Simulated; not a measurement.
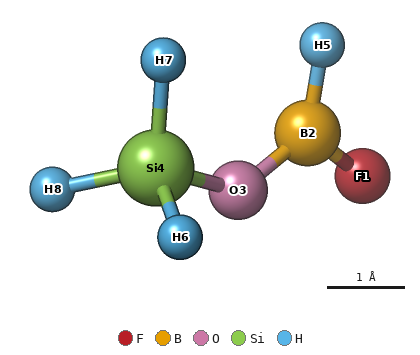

The structure as given in the input (ball-and-stick view, seen at a tilt; atoms are numbered from 1 in the order of the input).

**Run report: BSiH$_{4}$OF (charge +1), geometry relaxation (part 1 of 2)**

The run: geometry relaxation of BSiH$_{4}$OF, charge +1, multiplicity 2. Method and program: PBE0/def2-SVP, UKS.

The geometry comes from this level: PBE0-D4/def2-TZVP. Figures and captions count atoms from 1; the log counts them from 0 in places.

Log
```
The last accepted step is kept in runs//last_step.txt (removed where the run ends without a failure and the disk answers)
Functional definition: PBE0
  name "PBE0"
  parameter a = 0.25
  parameter kappa = 0.804
  parameter beta = 0.06672455060314922
  exchange = (1 - a)*pbe_x(kappa = kappa, mu = beta*pi^2/3) + a*exact_x
  correlation = pbe_c(beta = beta)
837 factors; integrals over basis functions are off by at most 2.7e-4 eV
mean field evaluation 1: about -13346.4424 eV, gradient 5.7e1 eV
mean field evaluation 2: about -13292.2087 eV, gradient 1.3e2 eV
mean field evaluation 4: about -13352.8872 eV, gradient 3.2e1 eV
mean field evaluation 8: about -13358.7754 eV, gradient 8.3e-1 eV
mean field evaluation 16: about -13358.9058 eV, gradient 2.0e0 eV
mean field evaluation 32: about -13359.0246 eV, gradient 2.7e-5 eV
mean field evaluation 64: about -13359.0201 eV, gradient 2.2e-1 eV
mean field -13359.02460327 eV, -490.9350990982 hartree, gradient 1.4e-7 eV, S^2 0.757868; 3 other end points of the search recorded, 0 dependent functions left out
the calculation of the forces begins
reference -13359.02462819 eV, -490.9351000140 hartree; 20, 19 occupied and 60, 61 virtual orbitals, 837 factors
relax step   1: F+E_penalty+E_count = -13359.02460327 eV  Δ(F+E_penalty+E_count) = +0.000e0 eV  max|allowed force component| = 3.058e0 eV/Å  Δτ_max = 0.0000 Å  (221 SCF iters, accepted)
these checks for a lower state are left out or cut short: starts, cluster_reference, orbital_swaps, neighbouring_geometries, increment
837 factors; integrals over basis functions are off by at most 2.8e-4 eV
mean field -13359.40442757 eV, -490.9490573837 hartree, gradient 2.7e-5 eV, S^2 0.758459; 0 other end points of the search recorded, 0 dependent functions left out
[... from here on the field's lines of each further geometry are left out, up to the last ...]
relax step   2: F+E_penalty+E_count = -13359.40442757 eV  Δ(F+E_penalty+E_count) = -3.798e-1 eV  max|allowed force component| = 1.599e0 eV/Å  Δτ_max = 0.1048 Å  (37 SCF iters, accepted)
relax step   3: F+E_penalty+E_count = -13359.60617806 eV  Δ(F+E_penalty+E_count) = -2.018e-1 eV  max|allowed force component| = 4.702e-1 eV/Å  Δτ_max = 0.1261 Å  (37 SCF iters, accepted)
relax step   4: F+E_penalty+E_count = -13359.66416802 eV  Δ(F+E_penalty+E_count) = -5.799e-2 eV  max|allowed force component| = 5.287e-1 eV/Å  Δτ_max = 0.1681 Å  (37 SCF iters, accepted)
relax step   5: F+E_penalty+E_count = -13359.68497489 eV  Δ(F+E_penalty+E_count) = -2.081e-2 eV  max|allowed force component| = 2.783e-1 eV/Å  Δτ_max = 0.0918 Å  (40 SCF iters, accepted)
relax step   6: F+E_penalty+E_count = -13359.68552072 eV  Δ(F+E_penalty+E_count) = -5.458e-4 eV  max|allowed force component| = 3.395e-1 eV/Å  Δτ_max = 0.0182 Å  (38 SCF iters, accepted)
relax step   7: F+E_penalty+E_count = -13359.66740611 eV  Δ(F+E_penalty+E_count) = +1.811e-2 eV  max|allowed force component| = 7.136e-1 eV/Å  Δτ_max = 0.0690 Å  (37 SCF iters, rejected (line search))
relax step   8: F+E_penalty+E_count = -13359.69007707 eV  Δ(F+E_penalty+E_count) = -4.556e-3 eV  max|allowed force component| = 2.983e-1 eV/Å  Δτ_max = 0.0345 Å  (37 SCF iters, accepted)
relax step   9: F+E_penalty+E_count = -13359.69576134 eV  Δ(F+E_penalty+E_count) = -5.684e-3 eV  max|allowed force component| = 1.942e-1 eV/Å  Δτ_max = 0.0999 Å  (36 SCF iters, accepted)
relax step  10: F+E_penalty+E_count = -13359.69802994 eV  Δ(F+E_penalty+E_count) = -2.269e-3 eV  max|allowed force component| = 8.965e-2 eV/Å  Δτ_max = 0.0266 Å  (36 SCF iters, accepted)
relax step  11: F+E_penalty+E_count = -13359.69923723 eV  Δ(F+E_penalty+E_count) = -1.207e-3 eV  max|allowed force component| = 4.815e-2 eV/Å  Δτ_max = 0.0286 Å  (37 SCF iters, accepted)
relax step  12: F+E_penalty+E_count = -13359.69988723 eV  Δ(F+E_penalty+E_count) = -6.500e-4 eV  max|allowed force component| = 1.172e-1 eV/Å  Δτ_max = 0.0175 Å  (38 SCF iters, accepted)
relax step  13: F+E_penalty+E_count = -13359.70052998 eV  Δ(F+E_penalty+E_count) = -6.427e-4 eV  max|allowed force component| = 9.185e-2 eV/Å  Δτ_max = 0.0180 Å  (39 SCF iters, accepted)
relax step  14: F+E_penalty+E_count = -13359.70108363 eV  Δ(F+E_penalty+E_count) = -5.537e-4 eV  max|allowed force component| = 2.821e-2 eV/Å  Δτ_max = 0.0491 Å  (39 SCF iters, accepted)
relax step  15: F+E_penalty+E_count = -13359.69974859 eV  Δ(F+E_penalty+E_count) = +1.335e-3 eV  max|allowed force component| = 2.335e-1 eV/Å  Δτ_max = 0.1973 Å  (40 SCF iters, rejected (line search))
relax step  16: F+E_penalty+E_count = -13359.70120294 eV  Δ(F+E_penalty+E_count) = -1.193e-4 eV  max|allowed force component| = 2.832e-2 eV/Å  Δτ_max = 0.0154 Å  (33 SCF iters, accepted)
relax step  17: F+E_penalty+E_count = -13359.70262433 eV  Δ(F+E_penalty+E_count) = -1.421e-3 eV  max|allowed force component| = 6.156e-2 eV/Å  Δτ_max = 0.0963 Å  (37 SCF iters, accepted)
relax step  18: F+E_penalty+E_count = -13359.69792225 eV  Δ(F+E_penalty+E_count) = +4.702e-3 eV  max|allowed force component| = 4.159e-1 eV/Å  Δτ_max = 0.1440 Å  (36 SCF iters, rejected (line search))
relax step  19: F+E_penalty+E_count = -13359.70496837 eV  Δ(F+E_penalty+E_count) = -2.344e-3 eV  max|allowed force component| = 6.844e-2 eV/Å  Δτ_max = 0.0720 Å  (37 SCF iters, accepted)
relax step  20: F+E_penalty+E_count = -13359.70642029 eV  Δ(F+E_penalty+E_count) = -1.452e-3 eV  max|allowed force component| = 1.190e-1 eV/Å  Δτ_max = 0.0742 Å  (38 SCF iters, accepted)
relax step  21: F+E_penalty+E_count = -13359.70578255 eV  Δ(F+E_penalty+E_count) = +6.377e-4 eV  max|allowed force component| = 4.626e-1 eV/Å  Δτ_max = 0.1074 Å  (37 SCF iters, rejected (line search))
relax step  22: F+E_penalty+E_count = -13359.70962398 eV  Δ(F+E_penalty+E_count) = -3.204e-3 eV  max|allowed force component| = 1.062e-1 eV/Å  Δτ_max = 0.0537 Å  (38 SCF iters, accepted)
relax step  23: F+E_penalty+E_count = -13359.71281444 eV  Δ(F+E_penalty+E_count) = -3.190e-3 eV  max|allowed force component| = 1.337e-1 eV/Å  Δτ_max = 0.0549 Å  (38 SCF iters, accepted)
relax step  24: F+E_penalty+E_count = -13359.71680766 eV  Δ(F+E_penalty+E_count) = -3.993e-3 eV  max|allowed force component| = 2.359e-1 eV/Å  Δτ_max = 0.0831 Å  (37 SCF iters, accepted)
relax step  25: F+E_penalty+E_count = -13359.72065592 eV  Δ(F+E_penalty+E_count) = -3.848e-3 eV  max|allowed force component| = 4.747e-1 eV/Å  Δτ_max = 0.1229 Å  (36 SCF iters, accepted)
relax step  26: F+E_penalty+E_count = -13359.72286692 eV  Δ(F+E_penalty+E_count) = -2.211e-3 eV  max|allowed force component| = 2.412e-1 eV/Å  Δτ_max = 0.0741 Å  (37 SCF iters, accepted)
relax step  27: F+E_penalty+E_count = -13359.72229028 eV  Δ(F+E_penalty+E_count) = +5.766e-4 eV  max|allowed force component| = 3.341e-1 eV/Å  Δτ_max = 0.1329 Å  (37 SCF iters, rejected (line search))
relax step  28: F+E_penalty+E_count = -13359.73175350 eV  Δ(F+E_penalty+E_count) = -8.887e-3 eV  max|allowed force component| = 1.421e-1 eV/Å  Δτ_max = 0.0638 Å  (37 SCF iters, accepted)
relax step  29: F+E_penalty+E_count = -13359.73803357 eV  Δ(F+E_penalty+E_count) = -6.280e-3 eV  max|allowed force component| = 9.126e-2 eV/Å  Δτ_max = 0.0996 Å  (37 SCF iters, accepted)
relax step  30: F+E_penalty+E_count = -13359.73580197 eV  Δ(F+E_penalty+E_count) = +2.232e-3 eV  max|allowed force component| = 3.080e-1 eV/Å  Δτ_max = 0.1465 Å  (37 SCF iters, rejected (line search))
relax step  31: F+E_penalty+E_count = -13359.74106486 eV  Δ(F+E_penalty+E_count) = -3.031e-3 eV  max|allowed force component| = 1.093e-1 eV/Å  Δτ_max = 0.0732 Å  (37 SCF iters, accepted)
relax step  32: F+E_penalty+E_count = -13359.74166716 eV  Δ(F+E_penalty+E_count) = -6.023e-4 eV  max|allowed force component| = 1.706e-1 eV/Å  Δτ_max = 0.0281 Å  (40 SCF iters, accepted)
relax step  33: F+E_penalty+E_count = -13359.74181019 eV  Δ(F+E_penalty+E_count) = -1.430e-4 eV  max|allowed force component| = 1.830e-1 eV/Å  Δτ_max = 0.0186 Å  (37 SCF iters, accepted)
relax step  34: F+E_penalty+E_count = -13359.74231617 eV  Δ(F+E_penalty+E_count) = -5.060e-4 eV  max|allowed force component| = 1.020e-1 eV/Å  Δτ_max = 0.0138 Å  (37 SCF iters, accepted)
relax step  35: F+E_penalty+E_count = -13359.74217318 eV  Δ(F+E_penalty+E_count) = +1.430e-4 eV  max|allowed force component| = 1.224e-1 eV/Å  Δτ_max = 0.0344 Å  (37 SCF iters, rejected (line search))
relax step  36: F+E_penalty+E_count = -13359.74305198 eV  Δ(F+E_penalty+E_count) = -7.358e-4 eV  max|allowed force component| = 5.143e-2 eV/Å  Δτ_max = 0.0171 Å  (39 SCF iters, accepted)
relax step  37: F+E_penalty+E_count = -13359.74313860 eV  Δ(F+E_penalty+E_count) = -8.662e-5 eV  max|allowed force component| = 4.299e-2 eV/Å  Δτ_max = 0.0083 Å  (31 SCF iters, accepted)
relax step  38: F+E_penalty+E_count = -13359.74336355 eV  Δ(F+E_penalty+E_count) = -2.250e-4 eV  max|allowed force component| = 1.353e-2 eV/Å  Δτ_max = 0.0160 Å  (37 SCF iters, accepted)
relax step  39: F+E_penalty+E_count = -13359.74337337 eV  Δ(F+E_penalty+E_count) = -9.819e-6 eV  max|allowed force component| = 1.516e-2 eV/Å  Δτ_max = 0.0032 Å  (31 SCF iters, accepted)
relax step  40: F+E_penalty+E_count = -13359.74335035 eV  Δ(F+E_penalty+E_count) = +2.301e-5 eV  max|allowed force component| = 1.923e-2 eV/Å  Δτ_max = 0.0074 Å  (32 SCF iters, rejected (line search))
the calculation of the forces begins
reference -13359.74340341 eV, -490.9615145159 hartree; 20, 19 occupied and 60, 61 virtual orbitals, 837 factors
relax step  41: F+E_penalty+E_count = -13359.74337841 eV  Δ(F+E_penalty+E_count) = -5.048e-6 eV  max|allowed force component| = 5.602e-3 eV/Å  Δτ_max = 0.0023 Å  (31 SCF iters, accepted)
837 factors; integrals over basis functions are off by at most 3.3e-4 eV
mean field evaluation 352: about -13359.7432 eV, gradient 1.6e-1 eV
```

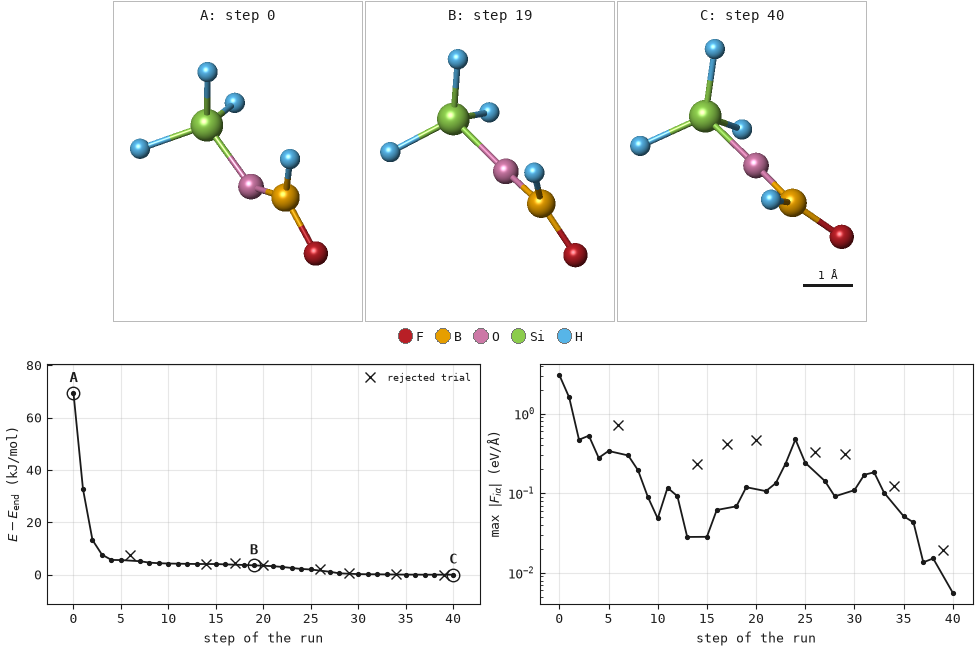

Frames of the relaxation (ball-and-stick view, seen at a tilt) above the curves, on which the letters mark them (the first geometry is step 0 here and step 1 in the log).

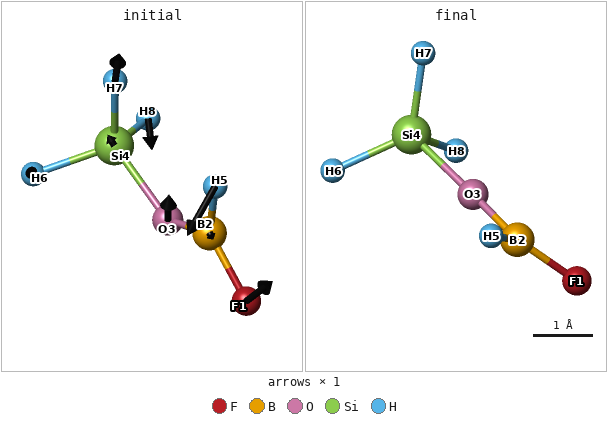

Before (left) and after (right) the relaxation, at one scale (ball-and-stick view, seen at a tilt). The black arrows give the displacements, at true length. Over 40 geometry steps the energy falls by 69.4 kJ/mol. The largest force component goes from 3.1 to 0.0056 eV/Å. The line search rejected the trial steps at points 6, 14, 17, 20, 26, 29, 34, 39 (counted from 0) and went back. The atom that moves furthest after the best rigid fit is H5 (1.02 Å). Largest moves by element: H 1.02 Å, F 0.71 Å, O 0.56 Å, Si 0.22 Å, B 0.14 Å. Among the contacts that change: O3–Si4 1.655 → 1.710 Å, Si4–H8 1.481 → 1.534 Å, B2–H5 1.198 → 1.244 Å, F1–B2 1.324 → 1.284 Å. Among the angles that change: B2–O3–Si4 134.0° → 174.4°, O3–Si4–H8 108.0° → 91.6°, O3–B2–H5 123.1° → 109.0°. (Atoms are counted from 1 in the order of the input.)

```
mean field -13359.74337841 eV, -490.9615135974 hartree, gradient 1.4e-5 eV, S^2 0.757223; 3 other end points of the search recorded, 0 dependent functions left out
the calculation of the forces begins
reference -13359.74340341 eV, -490.9615145159 hartree; 20, 19 occupied and 60, 61 virtual orbitals, 837 factors
Total energy: -13359.74340341 eV, -490.9615145159 hartree
Atom 0 at    -1.077440    -2.115406     1.228037 Å, force    -0.000978    -0.005602     0.000031 eV/Å
Atom 1 at    -0.776305    -0.868168     1.193612 Å, force    -0.000587     0.005389     0.002085 eV/Å
Atom 2 at    -0.139137    -0.217918     0.200004 Å, force     0.001605    -0.000777    -0.001793 eV/Å
Atom 3 at     0.656126     0.746158    -0.967041 Å, force    -0.002090     0.001727     0.000532 eV/Å
Atom 4 at    -1.039502    -0.059746     2.102265 Å, force     0.000038    -0.000013    -0.000123 eV/Å
Atom 5 at    -0.318410     1.715567    -1.515134 Å, force     0.000864    -0.000598    -0.000101 eV/Å
Atom 6 at     1.944458     1.200687    -0.398462 Å, force     0.001084     0.000211     0.000076 eV/Å
Atom 7 at     0.842211    -0.458373    -1.898881 Å, force     0.000064    -0.000336    -0.000707 eV/Å
Dipole moment:     0.271125     0.615702    -0.264878 e Å
```

The run behind this (8 atoms in its input) took 2 min on one thread of Intel Xeon 6975P-C (Granite Rapids). Launch command: `dft run job.yaml --threads 1 --pin off --max-ram 3480MiB --events-out events.jsonl --progress --plain --runs-dir runs`. The host was shared with other jobs. The program was a development build.
